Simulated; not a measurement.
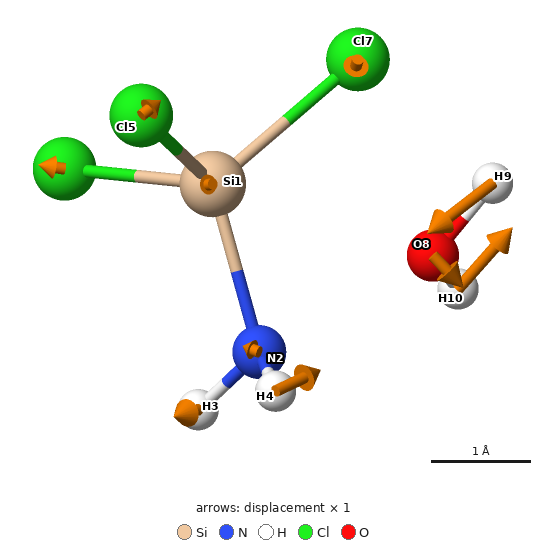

A relaxation of SiNH4OCl3. The starting structure is drawn; orange arrows show the displacements, at their true length. The two geometries are superimposed by the best rigid fit.

Style: ball-and-stick. Shown at a tilt.

The run was meant to prepare an end point of a later path (reaction) calculation, from a guessed geometry; whether the relaxed structure still is that end point isn't judged here.

Level of theory: RKS PBE0-D4/6-31G*.

Input file:
```yaml
crystal:
  periodic: [false, false, false]
  atoms:
    - { symbol: Si, position_ang: [-0.138388, 0.190414, 0.114161] }
    - { symbol: "N", position_ang: [-0.139883, 0.090919, 1.882444] }
    - { symbol: H, position_ang: [-0.57865, 0.886515, 2.332675] }
    - { symbol: H, position_ang: [0.768507, -0.107082, 2.288575] }
    - { symbol: Cl, position_ang: [1.683381, 0.516196, -0.752634] }
    - { symbol: Cl, position_ang: [-1.342828, 1.80049, -0.331113] }
    - { symbol: Cl, position_ang: [-1.040917, -1.414533, -0.796289] }
    - { symbol: O, position_ang: [1.268016, -2.043196, 1.268857] }
    - { symbol: H, position_ang: [1.322898, -2.805491, 0.676923] }
    - { symbol: H, position_ang: [0.371365, -2.10353, 1.670102] }
basis:
  gaussian: { orbitals: "6-31G*" }
hamiltonian:
  xc: pbe0
  dispersion: d4
relax:
  f_tol: 0.03
  max_steps: 50
```

Launched with:
```bash
dft run input.yaml --threads 4 --pin off --max-ram 5120MiB --backend cpu --events-out ev --progress --plain --runs-dir out
```

### What did the optimiser do to the structure, and how much energy did it gain?

The atom that moves furthest after the best rigid fit is H9 (0.96 Å). Largest moves by element: H 0.96 Å, O 0.46 Å, Cl 0.33 Å, Si 0.21 Å, N 0.21 Å. Near-neighbour distances that change, for instance: Si1–N2 1.771 → 1.683 Å, Si1–Cl5 2.044 → 2.066 Å, Si1–Cl6 2.059 → 2.041 Å, O8–H10 0.984 → 0.967 Å. Among the angles between lasting bonds that change: Si1–N2–H3 113.6° → 121.1°, Cl6–Si1–Cl7 105.0° → 109.7°, Cl5–Si1–Cl7 109.2° → 105.0°. Among other motions, groups turn about Si1–N2 by about 30°. The energy falls by 0.229 eV in 15 accepted moves (19 points after the start). Largest force component: 1.4 eV/Å at the start, 0.015 eV/Å at the end. The line search rejected the trial steps at points 2, 7, 10, 14 of the run, counted from 0.

The PBE0-D4/6-31G* relaxation behind this (10 atoms in its input) needed 56 s of wall time on 4 threads of Intel Xeon Platinum 8259CL (Skylake/Cascade Lake), with a peak memory of 0.33 GiB. The host was shared, and the program was a development build.
